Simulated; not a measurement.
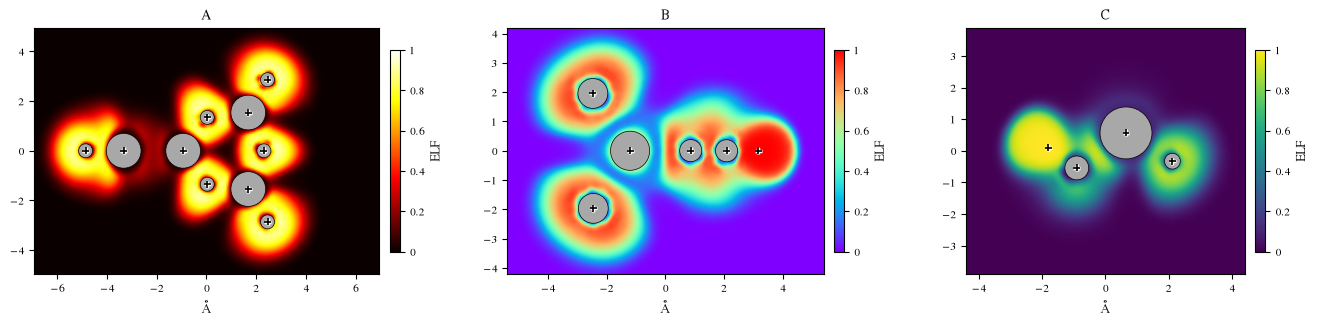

The electron localisation function of 3 systems, each on a plane through atoms (crosses mark nuclei in the plane; grey discs cover the cores).

Computed with RKS PBE0-D4/def2-TZVP.

System 1: CH₃F₃Ge (GeMeF3), the plane of atoms C2, Ge1 and F8. Geometry: PBE0-D4/def2-SVP.

```xyz
8

Ge   -0.0017    0.0026   -0.8364
C     0.0022   -0.0033    1.0729
H    -1.0321    0.0472    1.4389
H     0.5651    0.8660    1.4382
H     0.4756   -0.9267    1.4328
F     1.5751   -0.0224   -1.5188
F    -0.7686    1.3850   -1.5096
F    -0.8156   -1.3485   -1.5180
```

System 2: O₈Si₄, the plane of atoms O5, Si1 and O12. Geometry: PBE-D4/def2-SVP.

```xyz
12

Si   -2.1284   -1.1599   -0.3820
Si   -1.2539    0.5254    2.0428
Si    0.6284    0.1190   -0.3094
Si    2.7489    0.5147   -1.3491
O    -2.2497   -0.4231    1.1054
O     0.1522    0.6950    1.1705
O     1.2381    1.3053   -1.3540
O     2.1255   -0.6741   -0.2978
O    -1.5652    1.1198    3.4216
O    -3.1908   -2.0126   -1.0858
O     4.1062    0.7682   -2.0146
O    -0.6115   -0.7776   -0.9475
```

System 3: C₂HCl₂In (InCl2(CCH)), the molecular plane. Geometry: r2SCAN-D4/def2-SVP; core potentials replace the inner electrons of In.

```xyz
6

In    0.6004    1.0384   -0.0081
Cl    2.9294    1.1409    0.0131
Cl   -0.4550    3.1165   -0.0529
C    -0.4401   -0.7481    0.0098
C    -1.0478   -1.8077    0.0154
H    -1.5870   -2.7399    0.0227
```

Q: Match each panel to its system.

A: Panel A is system 2, O₈Si₄: the plane holds Si and O. Si–O (1.53 Å): the ELF peaks at about 0.80 between the atoms (a short, strongly polar bond). Panel B is system 3, C₂HCl₂In: the plane holds In, Cl, C and H. C–C (1.22 Å): the ELF peaks at about 0.85 between the atoms; a multiple bond. Panel C is system 1, CH₃F₃Ge: the plane holds Ge, C, H and F. Ge–F (1.72 Å): the ELF peaks at about 0.80 in the valence shell of F, 0.5 Å from its nucleus, and is about 0.25 at the midpoint.

Run times: 3 timed runs behind this (PBE0-D4/def2-TZVP single point; inputs of 6 to 12 atoms) took 2.4 to 19 s of wall time each, on 4 threads of Arm Neoverse V1 or Arm Neoverse V2. Launch command of the longest: `dft run in.yaml --threads 4 --pin off --events-out ev --progress --plain --max-ram 6963MiB`. The hosts were shared, so the times are rough. The program was a development build.
